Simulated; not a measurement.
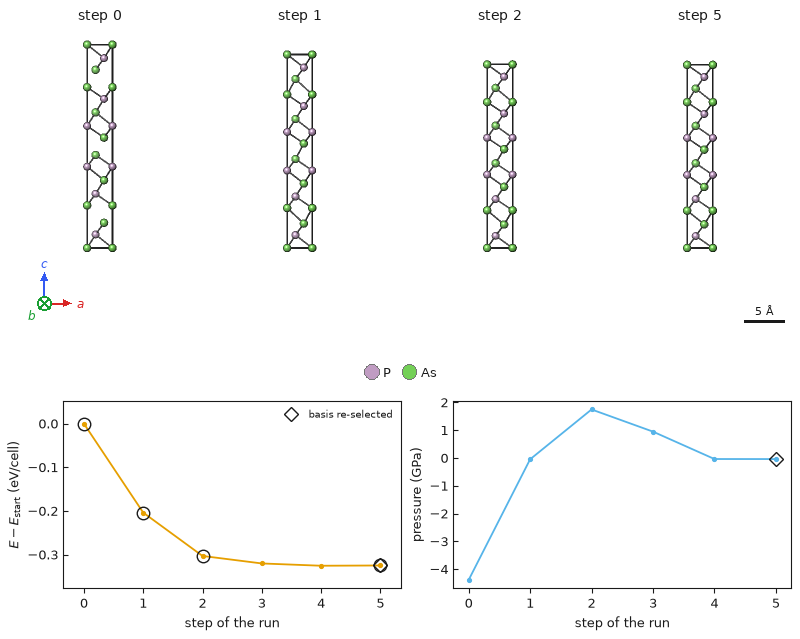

Frames of a relaxation of solid As₃P₂ (built on the tetradymite_166 type) (coarse preliminary run), marked on the history of the run. Style: ball-and-stick. Shown: the conventional cell (3 times the calculation's cell), along the b axis. Lengths and directions refer to the drawn axes.

Case: anti-tetradymite type (R-3m, No. 166).

Method: DFT PBE, scalar-relativistic, plane waves, PAW.

Input
```yaml
crystal:
  lattice:
    - [1.8289419306, 1.0559401159, 8.4780735892]
    - [-1.8289419306, 1.0559401159, 8.4780735892]
    - [0.0, -2.1118802319, 8.4780735892]
  atoms:
    - { symbol: P, position: [0.4, 0.4, 0.4] }
    - { symbol: P, position: [0.6, 0.6, 0.6] }
    - { symbol: As, position: [0.0, 0.0, 0.0] }
    - { symbol: As, position: [0.2095, 0.2095, 0.2095] }
    - { symbol: As, position: [0.7905, 0.7905, 0.7905] }
basis:
  ecutwfc: 420
kpoints:
  mp_grid: { grid: [6, 6, 6] }
hamiltonian:
  xc: pbe
scf:
  occupations: { method: gaussian, width: 0.1 }
  lower_state_search: "off"
output:
  forces: true
  stress: true
  eigenvalues: true
relax:
  adjacent_minimum: "off"
  f_tol: 0.04
  max_steps: 70
  cell: { stress_tol: 0.4 }
```

Run as
```bash
dft run input.yaml --threads 1 --pin off --max-ram 2560MiB --backend cpu --events-out ev --progress --plain --runs-dir out
```

Question: What happens along the run?

Answer: Over 4 accepted moves (5 points after the start) the energy falls by 0.325 eV per cell of the calculation. Largest force component: 0.082 eV/Å at the start, 0.03 eV/Å at the end. Pressure: −4.39 GPa at the start and −0.04 GPa at the end. At 1 point the geometry stayed and the basis and grid were re-selected for the new cell (energy shift of 0.6 meV per cell of the calculation at most each time). The largest moves relative to the cell, 0.13 Å, are those of As4 and As5. As5 goes along +c. By element the largest moves are As 0.13 Å, P 0.02 Å. Cell: a = b 3.658 → 3.714 Å (+1.5 %), c 25.434 → 22.897 Å (−10.0 %). Volume −7.2 %. Some distances before and after: As4–As5 3.034 → 2.739 Å, P1–As3 2.708 → 2.618 Å, P1–As5 2.564 → 2.595 Å. Bond angles that change, for instance: As3–P2–As3 85.0° → 90.3°, P1–As3–P2 95.0° → 89.7°, P1–As3–P1 85.0° → 90.3°. The space group stays R-3m (No. 166). Energy changes below include the shifts from bases selected anew. From step 0 to 1: As atoms move most (0.06 Å), volume −6.6 %, energy −0.204 eV per cell of the calculation. From step 1 to 2: As atoms move most (0.03 Å), volume −2.5 %, energy −99.2 meV per cell of the calculation. From step 2 to 5: As atoms move most (0.03 Å), volume +2.0 %, energy −21.8 meV per cell of the calculation.

Run time: the PBE cell relaxation behind this (5 atoms in its input) needed 37 s of wall time on one thread of Arm Neoverse V2, with a peak memory of 0.39 GiB. The host was shared, so the time is rough. The program was a development build.
